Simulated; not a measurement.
A series of calculations on CH6BClO

### Relaxation

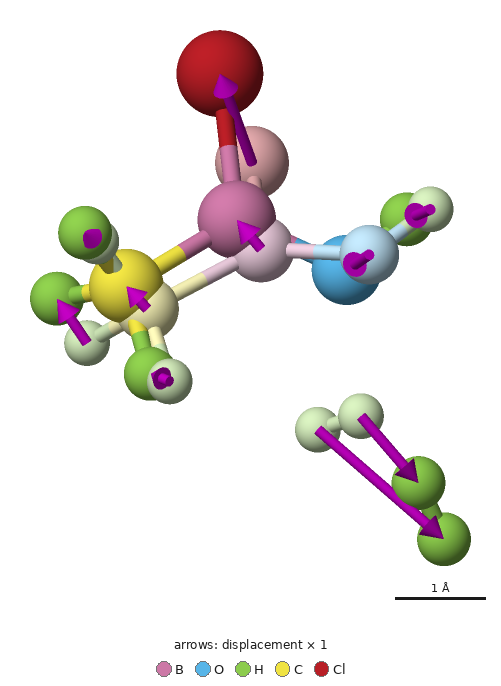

A relaxation of CH₆BClO. The starting structure is drawn faded, the final one solid; purple arrows show the displacements, at their true length. The two geometries are superimposed by the best rigid fit.

Style: ball-and-stick. Shown at a tilt.

The run was meant to prepare an end point of a later path (reaction) calculation, from a guessed geometry; whether the relaxed structure still is that end point isn't judged here.

Method: RKS PBE0-D4/6-31G*.

Input
```yaml
crystal:
  periodic: [false, false, false]
  atoms:
    - { symbol: B, position_ang: [0.02476, -0.208879, 0.114282] }
    - { symbol: O, position_ang: [0.050802, -0.392486, 1.478724] }
    - { symbol: H, position_ang: [-0.837886, -0.503576, 1.844009] }
    - { symbol: C, position_ang: [1.344695, -0.092275, -0.706164] }
    - { symbol: H, position_ang: [1.59993, -1.081931, -1.111467] }
    - { symbol: H, position_ang: [1.241276, 0.580839, -1.562946] }
    - { symbol: H, position_ang: [2.183954, 0.236448, -0.084706] }
    - { symbol: Cl, position_ang: [-1.560794, -0.214833, -0.712079] }
    - { symbol: H, position_ang: [-0.017288, 2.152757, 0.545258] }
    - { symbol: H, position_ang: [0.076552, 1.804636, 1.15489] }
basis:
  gaussian: { orbitals: "6-31G*" }
hamiltonian:
  xc: pbe0
  dispersion: d4
relax:
  f_tol: 0.03
  max_steps: 50
output:
  orbitals: {}
```

Command:
```bash
dft run input.yaml --threads 1 --pin off --max-ram 2048MiB --backend cpu --events-out ev --progress --plain --runs-dir out
```

Q: What happened in the run?

A: The energy falls by 0.227 eV in 35 accepted moves (41 points after the start). Largest force component: 1.2 eV/Å at the start, 0.022 eV/Å at the end. The line search rejected the trial steps at points 10, 13, 17, 20, 27, 32 of the run, counted from 0. The forces were under the threshold at step 18 (counted from 0), but the run went on from there. The largest move after the best rigid fit is that of H9, 1.88 Å. Largest moves by element: H 1.88 Å, Cl 1.34 Å, O 0.68 Å, B 0.43 Å, C 0.35 Å. Near-neighbour distances that change, for instance: H9–H10 0.708 → 0.744 Å, B1–O2 1.377 → 1.350 Å, B1–Cl8 1.788 → 1.793 Å. Among other motions, groups turn about B1–C4 by about 25°.

Limits of the set-up: the start holds two separate molecules, 2.2 Å apart at their closest, whose relative position is a soft coordinate.

### Relaxation

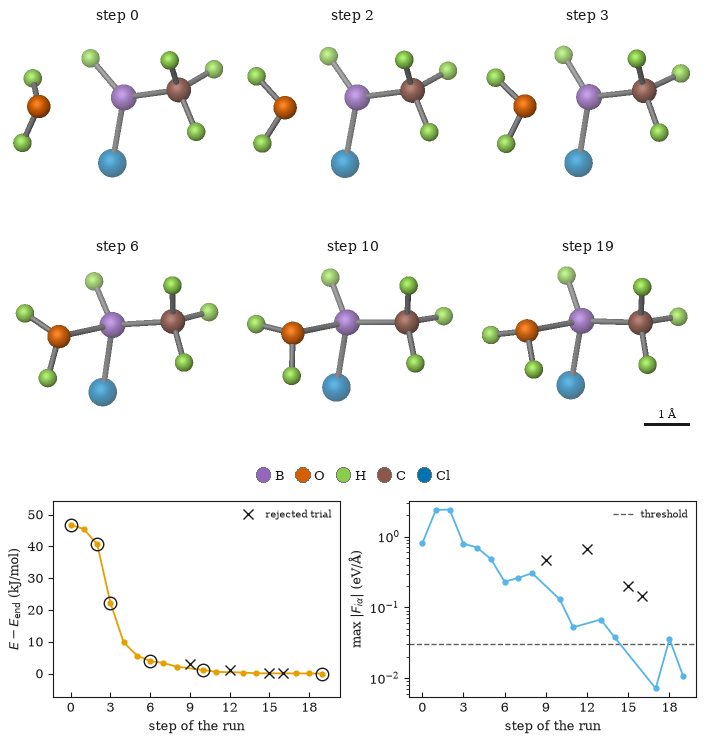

Frames of a relaxation of CH₆BClO, marked on the history of the run. The picture is a ball-and-stick view, seen from a free direction.

The run was meant to prepare an end point of a later path (reaction) calculation, from a guessed geometry; whether the relaxed structure still is that end point isn't judged here.

All numbers below come from an electronic-structure code, RKS PBE0-D4/6-31G*.

Input
```yaml
crystal:
  periodic: [false, false, false]
  atoms:
    - { symbol: B, position_ang: [0.011153, 0.554978, -0.429746] }
    - { symbol: O, position_ang: [0.07183, 0.085754, 2.127296] }
    - { symbol: H, position_ang: [-0.765646, -0.396076, 2.174386] }
    - { symbol: C, position_ang: [1.391, 0.011281, -0.894783] }
    - { symbol: H, position_ang: [1.398708, -1.07169, -1.059329] }
    - { symbol: H, position_ang: [1.639192, 0.487311, -1.85663] }
    - { symbol: H, position_ang: [2.188143, 0.27995, -0.193875] }
    - { symbol: Cl, position_ang: [-1.491457, -0.28276, -0.853118] }
    - { symbol: H, position_ang: [-0.139927, 1.61894, 0.092617] }
    - { symbol: H, position_ang: [-0.196996, 0.993011, 1.852981] }
basis:
  gaussian: { orbitals: "6-31G*" }
hamiltonian:
  xc: pbe0
  dispersion: d4
relax:
  f_tol: 0.03
  max_steps: 50
```

Run as
```bash
dft run input.yaml --threads 1 --pin off --max-ram 2048MiB --backend cpu --events-out ev --progress --plain --runs-dir out
```

### What happens along the run?

After 15 accepted moves (19 points after the start) the energy has fallen by 46.8 kJ/mol. Largest force component: 0.8 eV/Å at the start, 0.011 eV/Å at the end. The line search rejected the trial steps at points 9, 12, 15, 16 of the run, counted from 0. The largest move after the best rigid fit is that of H3, 0.99 Å. By element the largest moves are H 0.99 Å, O 0.63 Å, B 0.37 Å, Cl 0.34 Å, C 0.22 Å. Some distances before and after: B1–O2 2.600 → 1.683 Å, B1–Cl8 1.772 → 1.864 Å, B1–C4 1.554 → 1.582 Å, O2–H10 0.985 → 0.973 Å. New bonds form, among them: B1–O2 (2.60 → 1.68 Å). Among the angles between lasting bonds that change: C4–B1–Cl8 121.1° → 114.7°, C4–B1–H9 123.7° → 119.7°, Cl8–B1–H9 114.7° → 111.4°. From step 0 to 2: O2 moves most (0.32 Å), energy −6.16 kJ/mol. From step 2 to 3: H3 moves most (0.20 Å), energy −18.4 kJ/mol. From step 3 to 6: H3 moves most (0.28 Å), energy −18.3 kJ/mol. From step 6 to 10: H atoms move most (0.33 Å), energy −2.81 kJ/mol. From step 10 to 19: H3 moves most (0.30 Å), energy −1.10 kJ/mol.

### Path

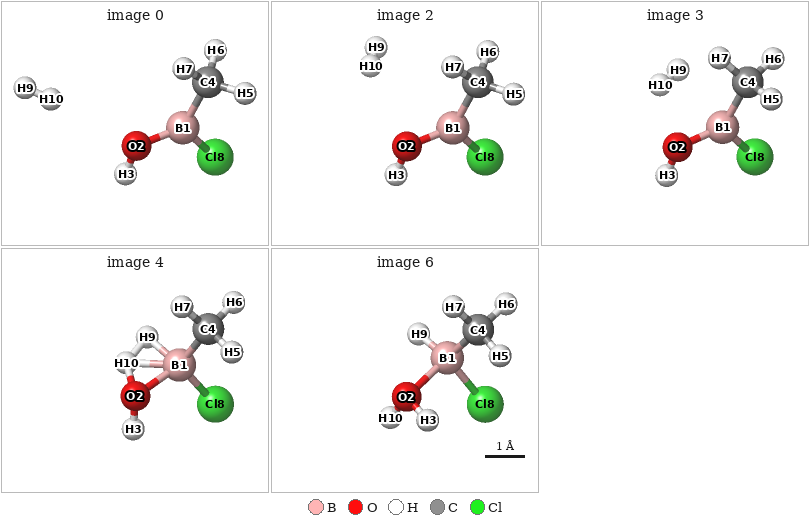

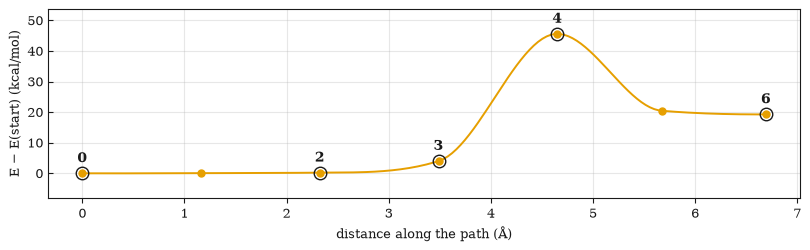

A nudged-elastic-band calculation for CH$_{6}$BClO, made up at the start of CH$_{4}$BClO and H₂. Images are numbered from 0 (start) to 6 (end). The picture is a ball-and-stick view, seen at a tilt.

These are results of an electronic-structure code, RKS PBE0-D4/6-31G*, not measurements. Set-up: 5 movable images; climbing image; force threshold 0.05 eV/Å; iteration limit 60; starting path through a guess of the saddle point.

What happens along the path, and what is the barrier?

Breaking: H9–H10 (0.74 → 1.03 at the top → 2.45 Å). Forming: B1–H9 (4.36 → 1.36 at the top → 1.20 Å), O2–H10 (2.61 → 1.27 at the top → 0.97 Å). Forward barrier 45.6 kcal/mol, backward barrier 26.3 kcal/mol, with image 4 at the top; the reaction energy is +19.3 kcal/mol. The band converged in 24 iterations, with a climbing image at the top. At the top, the vibrational analysis gives one imaginary mode (1413i cm⁻¹), as a transition state must have.

Limits of the set-up: the start holds two separate molecules, 2.6 Å apart at their closest, whose relative position is a soft coordinate.

The run took 3.6 min on 1 thread of Intel(R) Xeon(R) 6975P-C (Granite Rapids) (shared host), peak memory 0.17 GiB.
